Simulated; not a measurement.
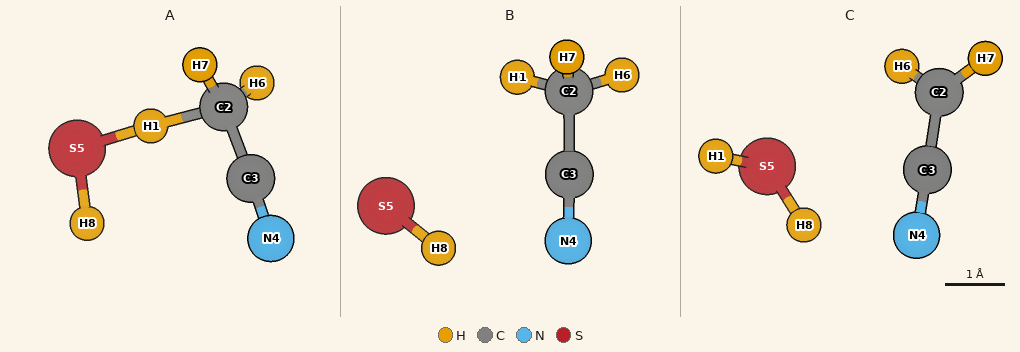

Three geometries of C₂H₄NS (multiplicity 2): a saddle point and the two minima that it joins, in shuffled order. A ball-and-stick model, seen at a tilt. Sticks join atoms that are closer than about 1.2 times the sum of their covalent radii (a little more with hydrogen).

Stationary points at PBE0-D4/def2-TZVP, single-point energies with CCSD(T)/CBS, B2PLYP, PBE-D4 (def2-TZVPP where no basis is named). The energies are electronic, without zero-point or thermal terms, and both ends are the minima reached downhill from the saddle, with any fragments still in contact. CCSD(T)/CBS stands for a frozen-core estimate: MP2 correlation extrapolated from def2-TZVPP and def2-QZVPP, CCSD(T) minus MP2 from the smaller set.

Identify the saddle point and describe the reaction.

Answer. Frame A is the saddle point. Counted by bonded pieces, B holds C₂H₃N + SH and C holds C₂H₂N + H₂S. From B over the saddle to C, a bond forms: H1–S5 (3.26 → 1.49 → 1.34 Å). A bond breaks: H1–C2 (1.09 → 1.47 → 4.10 Å). The saddle has one imaginary mode, 1084i cm⁻¹. With CCSD(T)/CBS the barrier is 0.90 eV from B and 0.52 eV from C, and C lies 0.38 eV above B.

```csv
level,barrier from B (eV),barrier from C (eV),C less B (eV)
CCSD(T)/CBS,0.90,0.52,0.38
B2PLYP,0.82,0.46,0.37
PBE-D4,0.41,0.22,0.19
```

Against CCSD(T)/CBS, B2PLYP comes closest on the barrier from B (−0.08 eV) and PBE-D4 misses most (−0.49 eV).

Limits of the set-up: the start holds two separate molecules, 2.6 Å apart at their closest, whose relative position is a soft coordinate.

Run times: 9 of the runs behind this (inputs of 8 atoms) took 2.2 to 85 s of wall time each (median 7.5 s), on 4 threads of Arm Neoverse V1. Among them: PBE-D4/def2-TZVPP (3 runs), 2.2 to 7.5 s each; PBE0-D4/def2-TZVP vibrational analysis (3 runs), 72 to 85 s each. Launch command: `dft run in.yaml --threads 4 --pin off --events-out ev --progress --plain --max-ram 9574MiB`. The times give a sense of scale, and aren't a controlled comparison. The hosts were shared, and the program was a development build.
